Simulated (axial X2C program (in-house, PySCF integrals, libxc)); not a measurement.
**Relativistic diatomic calculation for ZrRb**

ZrRb, single determinant with M_S = 3/2 and |Λ| = 2. Computed at this level: BLYP, spin-free X2C-1e, Zr dyall-cv3z, Rb dyall-cv3z (cores contracted) (axial X2C program (in-house, PySCF integrals, libxc)).

## Input
```
{"zs": [40, 37], "q": 0, "bas": ["dyall-cv3z", "dyall-cv3z"], "levels": ["PBE0", "HF", "BLYP"], "cc": true, "r0": 3.64, "thr": -1.0, "nmax": 90, "npts": 10, "nst": 2, "ntry": 6}
```

The line is the task of a batch: nuclear charges, charge, bases, the levels to run, a first guess of the distance and further settings. This report covers BLYP without spin-orbit coupling. The log is that of the reference distance 3.549 Å.

Launched within a batch (the task file carries these settings):
```bash
python <driver script> task.json out
```

## Output
```
spin-free X2C-1e  BLYP
basis functions 289  fitting functions 1409  grid points 5811
iter        total energy     max residual
   1      -6579.537644259     1.43e-01
   2      -6579.545502264     4.24e-03
   3      -6579.546115011     8.22e-03
   4      -6579.546283093     1.49e-03
   5      -6579.546323283     2.47e-03
   6      -6579.546361404     1.63e-03
   7      -6579.546370878     8.32e-04
   8      -6579.546373946     1.92e-04
   9      -6579.546374207     9.97e-05
  10      -6579.546374266     1.40e-05
  11      -6579.546374272     8.10e-06
converged
one-electron -9543.29276256  Coulomb 2960.04284225  exact exchange 0.00000000  xc functional -216.97334102  nuclear repulsion 220.67688706
```

## The points of the curve

| R (Å) | E (hartree) | dipole (D; origin at the first atom, positive when the second is positive) | highest filled (eV) | lowest empty (eV) |
| --- | --- | --- | --- | --- |
| 3.336 | −6579.545610 | 5.50 | −1.78 | −1.91 |
| 3.442 | −6579.546268 | 5.65 | −1.73 | −1.93 |
| 3.549 | −6579.546374 | 5.80 | −1.70 | −1.96 |
| 3.673 | −6579.545927 | 5.97 | −1.67 | −1.99 |
| 3.797 | −6579.545020 | 6.12 | −1.64 | −2.03 |

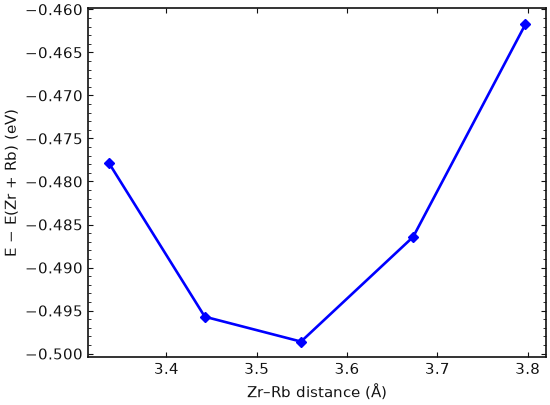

Figure 1. Energy at 5 bond lengths, for one set of occupations held fixed; the line joins the points. A polynomial of degree 3 through 5 points gives rₑ = 3.517 Å, ωₑ = 84.48 cm⁻¹ and Bₑ = 0.03122 cm⁻¹. The minimum lies 0.50 eV below Zr + Rb, each computed as one determinant at the same level.

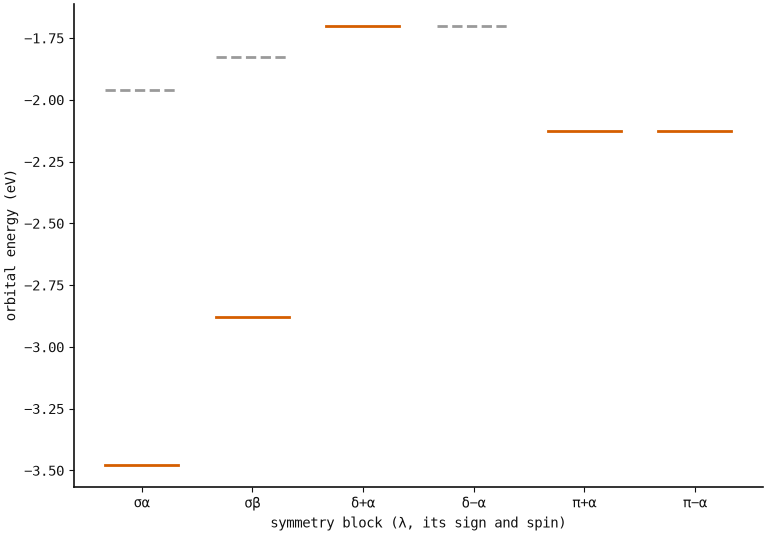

Figure 2. Orbital energies near the frontier at 3.55 Å, filled (solid) and empty (dashed); a label such as π−α means λ = −1 and α spin. The highest filled orbital (δ+α; 99 % Zr d) lies at −1.70 eV, the lowest empty one (σα; 42 % Rb s, 20 % Zr p) at −1.96 eV.

## Key numbers

- outcome: converged
- bond length rₑ: 3.517 Å
- ωₑ: 84.48 cm⁻¹
- energy at the minimum: −6579.54639 hartree
- depth below the fragments: 0.50 eV
- largest ⟨S²⟩ along the curve: 3.82
- hardware: 1 thread of Arm Neoverse V1, 24 GiB of memory available, shared host
- wall time: 5.5 s
- peak memory: 0.99 GiB

## Notes

Caveats: 5 of the 10 points asked for were kept; at every distance an empty level lies below a filled one, since the occupations are held fixed.
